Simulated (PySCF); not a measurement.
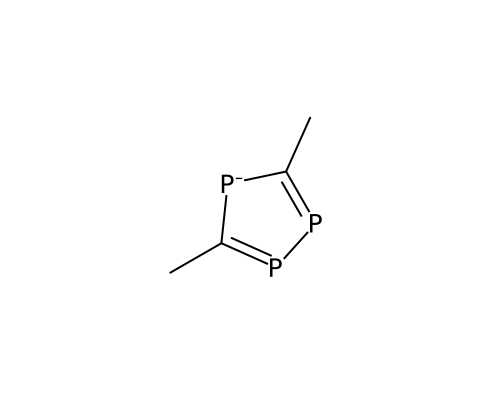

The species has charge −1 and is a spin singlet. The geometry was computed by an optimisation with GFN2-xTB. No frequency run is at hand to confirm it as a minimum. Properties computed with CAM-B3LYP/def2-SVPD, gas phase (PySCF 2.14.0).

Predict the main results.

The species is C4H6P3(-) (`Cc1ppc(C)[p-]1`).
- HOMO energy (Kohn–Sham orbital): −2.30 eV
- mean static polarisability: 136.3 bohr³

The geometry is semi-empirical. Around P such bond lengths and angles can be off by a tenth of an ångström or more and by several degrees, and values that hang on the shape move with them.

Cost: the TDDFT CAM-B3LYP/def2-SVPD run behind this (13 atoms in its input) needed 87 s of wall time on one thread (processor not recorded).
